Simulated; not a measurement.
# What a change does: single-point calculation on GaN

System: GaN (P6₃mc, 4 atoms in the cell).
Method of run 1: DFT, PBE, all-electron PAW with datasets made for the crystal, scalar-relativistic, no spin polarisation.

Text and figures count atoms from 1; the logs count them from 0 in places.

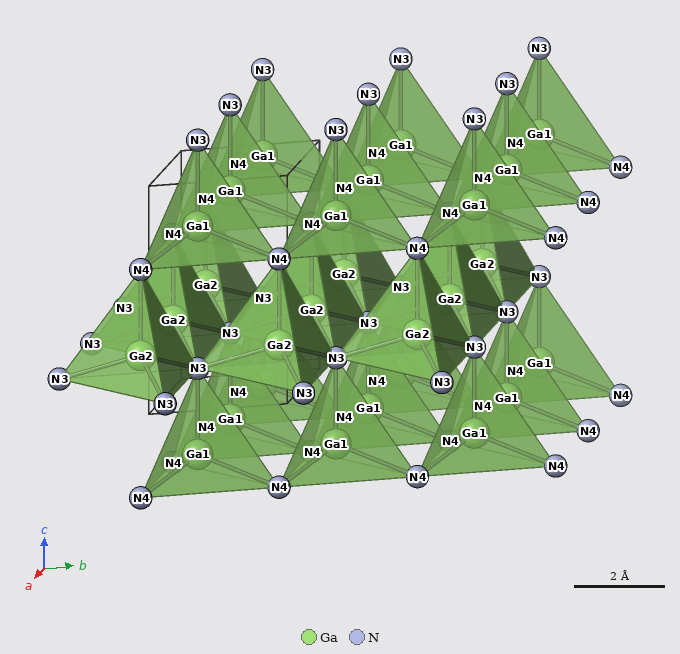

Figure 1. The input geometry (polyhedral view of the cell of the calculation, repeated 3 × 3 × 1, seen slightly off an axis; polyhedra are completed across the faces of the cell; atoms are numbered from 1 in the order of the input).

## Input, run 1
```yaml
crystal:
  lattice:
    - [3.2181866341, 0.0, 0.0]
    - [-1.6090933171, 2.7870313793, 0.0]
    - [0.0, 0.0, 5.2428592681]
  atoms:
    - { symbol: Ga, position: [0.3333333333, 0.6666666667, -0.0003515223] }
    - { symbol: Ga, position: [0.6666666667, 0.3333333333, 0.4996484777] }
    - { symbol: "N", position: [0.3333333333, 0.6666666667, 0.3763515223] }
    - { symbol: "N", position: [0.6666666667, 0.3333333333, 0.8763515223] }
kpoints:
  mp_grid: { grid: [13, 13, 7] }
scf:
  occupations: { method: fermi_dirac, width: 0.1 }
hamiltonian:
  xc: pbe
  pseudopotentials: { kind: all_electron, datasets: crystal }
output:
  forces: true
  stress: true
  eigenvalues: true
```

Command:
```bash
dft run input.yaml --threads 1 --pin off --max-ram 3072MiB --backend cpu --events-out ev --progress --plain --runs-dir out
```

Hardware: 1 thread of Intel Xeon (Sapphire Rapids), 64 GiB of memory available, shared host.

## Output, shortened to warnings, some set-up lines, iterations and results (run 1)
```
Basis set: ecut = 440 eV, 989 PW (Γ), exchange–correlation on 48×48×72 points (8 copies of the dense FFT grid, shifted against one another)
Symmetry: 12 space group operations
k-points: 84 of 1183 (time reversal used)
Initial density: superposition of atomic densities (neutral atoms: chi_scale 0, normalization atom)
[...]
SCF iter   1: F=—  HF=-108785.435602 eV  |F-HF|=—  |Δ(HF+E_count)|=         —  Δρ=1.60e-1  dr2=1.41e1  ethr=3.77e-2  ⟨swp⟩=2.0  Hψ=8948  notcnv=0
SCF iter   2: F=—  HF=-108781.888401 eV  |F-HF|=—  |Δ(HF+E_count)|=    3.55e0  Δρ=4.19e-2  dr2=6.90e-1  ethr=1.93e-3  ⟨swp⟩=2.2  Hψ=8076  notcnv=0
SCF iter   3: F=—  HF=-108781.764511 eV  |F-HF|=—  |Δ(HF+E_count)|=   1.24e-1  Δρ=2.47e-2  dr2=1.81e-1  ethr=1.92e-3  ⟨swp⟩=2.5  Hψ=3759  notcnv=0  defer=2
SCF iter   4: F=—  HF=-108781.776925 eV  |F-HF|=—  |Δ(HF+E_count)|=   1.24e-2  Δρ=7.56e-3  dr2=1.86e-2  ethr=5.02e-4  ⟨swp⟩=3.0  Hψ=5261  notcnv=0
SCF iter   5: F=—  HF=-108781.755420 eV  |F-HF|=—  |Δ(HF+E_count)|=   2.15e-2  Δρ=2.39e-3  dr2=2.79e-3  ethr=5.17e-5  ⟨swp⟩=3.0  Hψ=4601  notcnv=0
SCF iter   6: F=—  HF=-108781.759351 eV  |F-HF|=—  |Δ(HF+E_count)|=   3.93e-3  Δρ=6.56e-4  dr2=1.86e-4  ethr=7.74e-6  ⟨swp⟩=3.0  Hψ=4559  notcnv=0
SCF iter   7: F=—  HF=-108781.759470 eV  |F-HF|=—  |Δ(HF+E_count)|=   1.19e-4  Δρ=2.38e-4  dr2=2.43e-5  ethr=5.16e-7  ⟨swp⟩=3.0  Hψ=3872  notcnv=0
SCF iter   8: F=—  HF=-108781.759509 eV  |F-HF|=—  |Δ(HF+E_count)|=   3.89e-5  Δρ=3.82e-5  dr2=7.18e-7  ethr=6.75e-8  ⟨swp⟩=3.0  Hψ=4007  notcnv=0
SCF iter   9: F=-108781.759510 eV  HF=-108781.759510 eV  |F-HF|=1.73e-9  |Δ(HF+E_count)|=   1.23e-6  Δρ=1.16e-5  dr2=4.92e-8  ethr=1.99e-9  ⟨swp⟩=3.0  Hψ=4715  notcnv=0
SCF 1 converged in 9 iterations: F = -108781.759509 eV  dr2 = 4.92e-8
  Residual-converged pass: ⟨swp⟩=3.0  Hψ=3907  notcnv=0  max |occ|·‖R‖ = 6.6e-6 eV (tolerance 6.7e-6 eV)  dr2=5.03e-8  dr2_onsite=2.62e-8  max |Δocc| = 2.5e-10
SCF converged after 9 iterations
Free energy (F): -108781.759509 eV
Harris-Foulkes:  -108781.759509 eV  (|F-HF|=1.73e-9)
Internal energy: -108781.759505 eV  (E = F + TS)
E sigma→0 (E₀):  -108781.759507 eV
Entropy (-TS):   -0.000003 eV (-0.001 meV/atom)
Past the cutoff: the bands carry plane waves up to 1.75 times it, of which those up to 1.5 times it add -0.000205 eV an atom, each by itself; the spheres take 0.000231 eV an atom off the energy for waves past 1.75 times it
By the cutoff:   a pressure is off by up to 0.008 GPa (1.2 times the spheres' own share and the shells' term, over an atom's volume, and 0.004 GPa: a bound that held against runs at twice the plane waves)
Past the cutoffs: a stress includes 0.0038 GPa for waves and charges beyond them, in addition to the slope of what the spheres take
In the spheres:  the bands' charges fall short by 1.7e-6 e at most (sound up to 1e-3), those of shells solved beside the bands by 4.5e-8 e (sound up to 5e-4)
Fermi energy:    11.992143 eV
--- Per-component energies (eV) ---
  E_band       = 37.310344
  E_kinetic    = 496.667413
  E_local      = -9645.498562  (includes V_loc(G=0)·N_el)
  E_nonlocal   = -7.320285
  E_hartree    = 4630.185742
  E_xc         = -213.749678
  E_vxc        = -268.177320  (∫ρ·V_xc dr)
  E_paw        = -113960.873575  (= ΣΔE_a)
  E_vpaw       = -17010.406340  (= ΣTr[D̂ρ^β])
  E_ewald      = -7292.840516
  E_smearing   = -0.000003  (= −TS)
  E_closure    = 17211.669956  (closes the sum)
  Σ components = -108781.759509   (vs F -108781.759509, Δ=0.00e0)
  The terms above E_closure are by the made datasets' own strengths, without shells solved beside the bands.
--- Forces (eV/Å), atoms counted from 1 ---
  atom   1  Ga    -0.00000000    -0.00000000    -0.00137009
  atom   2  Ga     0.00000000     0.00000000    -0.00137009
  atom   3  N      0.00000000     0.00000000     0.00136509
  atom   4  N     -0.00000000     0.00000000     0.00136509
  max |Σ_I F_I| component: 9.99e-6 eV/Å
--- Stress (GPa, compression-positive) ---
       -0.058224       0.000000       0.000000
        0.000000      -0.058224       0.000000
        0.000000       0.000000      -0.043572
  P = ⅓ Tr σ = -0.0533 GPa (-0.533 kbar)
  It holds what live shells' own plane waves past their cutoff add
```

The input of run 2 differs as follows (lines with − go, lines with + come):
```diff
-  pseudopotentials: { kind: all_electron, datasets: crystal }
+  pseudopotentials: { kind: nc }
```

Predict how the results change.

The total energies belong to different models, so their difference says nothing on which is more stable or more accurate. The pressure goes from −0.05 to 0.29 GPa. The SCF takes 8 iterations against 9. The plane waves at Γ go from 989 to 4639. On the same kind of shared host run 2 took about 0.63 times as long. The two runs start from different initial densities, which also moves the count.

## Output, shortened to warnings, some set-up lines, iterations and results (run 2)
```
Basis set: ecut = 1240 eV, 4639 PW (Γ), exchange–correlation on 80×80×128 points (8 copies of the dense FFT grid, shifted against one another)
Symmetry: 12 space group operations
k-points: 84 of 1183 (time reversal used)
Initial density: superposition of atomic densities (chi_scale 0.1, normalization cell, long waves kept (reshape's long-wave potential 0.00 eV rms))
[...]
SCF iter   1: F=—  HF=-4753.745636 eV  |F-HF|=—  |Δ(HF+E_count)|=         —  Δρ=8.83e-2  dr2=4.06e0  ethr=3.10e-3  ⟨swp⟩=6.2  Hψ=8929  notcnv=0
SCF iter   2: F=—  HF=-4752.749657 eV  |F-HF|=—  |Δ(HF+E_count)|=   9.96e-1  Δρ=3.37e-2  dr2=3.81e-1  ethr=3.10e-3  ⟨swp⟩=3.0  Hψ=4672  notcnv=0
SCF iter   3: F=—  HF=-4752.708276 eV  |F-HF|=—  |Δ(HF+E_count)|=   4.14e-2  Δρ=1.61e-2  dr2=9.94e-2  ethr=1.06e-3  ⟨swp⟩=2.0  Hψ=2156  notcnv=0
SCF iter   4: F=—  HF=-4752.708295 eV  |F-HF|=—  |Δ(HF+E_count)|=   1.86e-5  Δρ=2.27e-3  dr2=1.72e-3  ethr=2.76e-4  ⟨swp⟩=3.0  Hψ=3691  notcnv=0
SCF iter   5: F=—  HF=-4752.710335 eV  |F-HF|=—  |Δ(HF+E_count)|=   2.04e-3  Δρ=4.56e-4  dr2=9.79e-5  ethr=4.79e-6  ⟨swp⟩=2.2  Hψ=2862  notcnv=0
SCF iter   6: F=—  HF=-4752.710693 eV  |F-HF|=—  |Δ(HF+E_count)|=   3.58e-4  Δρ=1.02e-4  dr2=2.52e-6  ethr=2.72e-7  ⟨swp⟩=2.5  Hψ=3380  notcnv=0
SCF iter   7: F=—  HF=-4752.710698 eV  |F-HF|=—  |Δ(HF+E_count)|=   4.32e-6  Δρ=3.69e-5  dr2=2.24e-7  ethr=7.00e-9  ⟨swp⟩=2.0  Hψ=3293  notcnv=0
SCF iter   8: F=-4752.710698 eV  HF=-4752.710698 eV  |F-HF|=4.36e-9  |Δ(HF+E_count)|=   7.22e-8  Δρ=4.09e-6  dr2=5.54e-9  ethr=2.78e-10  ⟨swp⟩=6.0  Hψ=8678  notcnv=0
SCF 1 converged in 8 iterations: F = -4752.710698 eV  dr2 = 5.54e-9
SCF converged after 8 iterations
Free energy (F): -4752.710698 eV
Harris-Foulkes:  -4752.710698 eV  (|F-HF|=4.36e-9)
Internal energy: -4752.710694 eV  (E = F + TS)
E sigma→0 (E₀):  -4752.710696 eV
Entropy (-TS):   -0.000003 eV (-0.001 meV/atom)
Fermi energy:    11.208642 eV
--- Per-component energies (eV) ---
  E_band       = 7.382721
  E_kinetic    = 3827.313132
  E_local      = -3623.021843  (includes V_loc(G=0)·N_el)
  E_nonlocal   = -1686.064570
  E_hartree    = 1207.449405
  E_xc         = -1335.280295
  E_vxc        = -925.743804  (∫ρ·V_xc dr)
  E_ewald      = -3143.106524
  E_smearing   = -0.000003  (= −TS)
  E_closure    = -0.000000  (closes the sum)
  Σ components = -4752.710698   (vs F -4752.710698, Δ=0.00e0)
--- Forces (eV/Å), atoms counted from 1 ---
  atom   1  Ga    -0.00000000    -0.00000000    -0.00085350
  atom   2  Ga     0.00000000     0.00000000    -0.00085350
  atom   3  N      0.00000000    -0.00000000     0.00084427
  atom   4  N      0.00000000     0.00000000     0.00084427
  max |Σ_I F_I| component: 1.85e-5 eV/Å
--- Stress (GPa, compression-positive) ---
        0.286469       0.000000       0.000000
        0.000000       0.286469       0.000000
       -0.000000      -0.000000       0.282274
  P = ⅓ Tr σ = 0.2851 GPa (2.851 kbar)
```

## The two runs side by side

| quantity | run 1 | run 2 |
| --- | --- | --- |
| outcome | converged | converged |
| free energy per atom (eV) | −27195.4399 | −1188.1777 |
| pressure (GPa) | −0.05 | 0.29 |
| largest force (eV/Å) | 0.001 | 0.001 |
| SCF iterations | 9 | 8 |
| irreducible k-points | 84 | 84 |
| plane waves at Γ | 989 | 4639 |
| wall time (shared host) | 28 s | 17 s |
